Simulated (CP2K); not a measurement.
# Aminoacetaldehyde: bond lengths and angles

Aminoacetaldehyde (C₂H₅NO), its geometry optimised with PBE in CP2K. Hydrogen atoms carry no label.

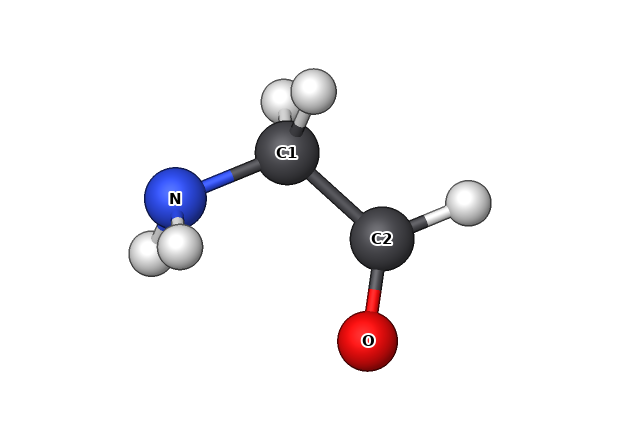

All atoms other than hydrogen lie in one plane, to within 0.01 Å. Among the bonds without hydrogen the shortest is a C–O bond with 1.220 Å, the longest a C–C bond with 1.517 Å.

| bond | length (Å) |
| --- | --- |
| N–C1 | 1.453 |
| C1–C2 | 1.517 |
| C2–O | 1.220 |

| angle | degrees |
| --- | --- |
| N–C1–C2 | 116.2 |
| C1–C2–O | 123.2 |

Cost of the run (CP2K, relaxation, PBE, C2H5NO, 9 atoms, basis TZV2P-MOLOPT): 82 s of wall time on 2 threads of Arm Neoverse V1, shared host.
